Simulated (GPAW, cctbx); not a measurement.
# Na₂IrCl₆: does the functional change the density? PBE, LDA and r²SCAN

Na₂IrCl₆, cubic, space group Fm3̄m (No. 225), a = 9.639 Å. The same cell was run with PBE, LDA and r²SCAN in GPAW, and the bars show how far three structure factors of the conventional cell lie from those by PBE. The cell and the atoms were relaxed with PBE first. Core electrons are frozen as in free atoms, for r²SCAN as in those by PBE.

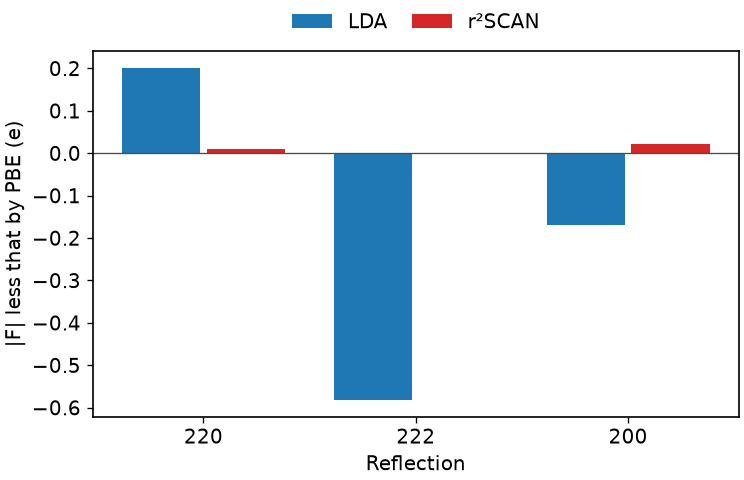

| functional | F(220) (e) | F(222) (e) | F(200) (e) |
| --- | --- | --- | --- |
| PBE | 239.325 | 105.163 | 335.638 |
| LDA | 239.527 | 104.581 | 335.469 |
| r²SCAN | 239.335 | 105.162 | 335.659 |

The largest difference is −0.582 e, by LDA on 222. For comparison, bonding itself changes |F| of 222 by 1.698 e with PBE, so the functional matters on that scale. The structure is taken as given: this run doesn't tell whether it is the form that the compound takes at room conditions.

Values given without a source come from calculations.

Measured cost of the runs behind these results (Na2IrCl6), on shared hosts:

| program | run | level | atoms | k-mesh | cutoff | hardware | runs | wall time |
| --- | --- | --- | --- | --- | --- | --- | --- | --- |
| GPAW | SCF and density | PBE | 9 | 4×4×4 | 450 eV | 4 MPI ranks of Arm Neoverse V2 | 1 | 17 s |
| cctbx | structure factors | – | – | – | – | 1 thread of Arm Neoverse V2 | 3 | 0.28 to 0.3 s each |
| GPAW | SCF and density | LDA | 9 | 4×4×4 | 450 eV | 4 MPI ranks of Arm Neoverse V2 | 1 | 16 s |
| GPAW | SCF and density | r2SCAN | 9 | 4×4×4 | 450 eV | 4 MPI ranks of Arm Neoverse V2 | 1 | 39 s |

Each time is that of one step. Some steps read the files of earlier runs, which need not all be listed here.
